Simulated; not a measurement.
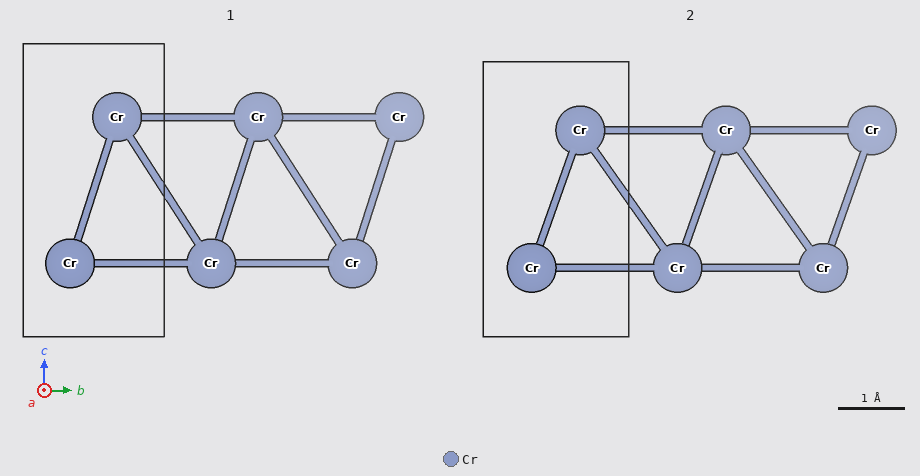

Two geometries of solid Cr (built on the hcp type) (coarse preliminary run), drawn at one scale. One is the start of a relaxation, the other its converged end. A ball-and-stick model of the cell of the calculation, repeated 1 × 3 × 1 with one cell outlined, seen along the a axis.

Level of theory: DFT PBE, scalar-relativistic, plane waves, PAW. Set-up: plane-wave cutoff 600 eV; k-point mesh 8 × 8 × 6; occupations gaussian; smearing width 0.05 eV; collinear spin; cell and atoms relaxed; force threshold 0.03 eV/Å; at most 60 steps.

### Which of the two is the end point?

Structure 1 is the relaxed one. No atom moves by more than 0.005 Å relative to the cell. The volume changes by −0.2 %, with a = b 2.566 → 2.483 Å (−3.2 %), c 4.190 → 4.463 Å (+6.5 %). Among the contacts that change: Cr–Cr 2.566 → 2.652 Å, Cr–Cr 2.566 → 2.483 Å. The space group stays P6_3/mmc (No. 194). Over 6 accepted moves (8 points after the start) the energy falls by 46.2 meV per atom. All forces vanish by symmetry, so only the cell relaxes. Pressure: −1.18 GPa at the start and 0.00 GPa at the end. At 2 points the geometry stayed and the basis and grid were re-selected for the new cell (energy shift of 0.1 meV per atom at most each time). The program noted that the starting moments weren't kept. The run took about 50 core-seconds on a shared host.
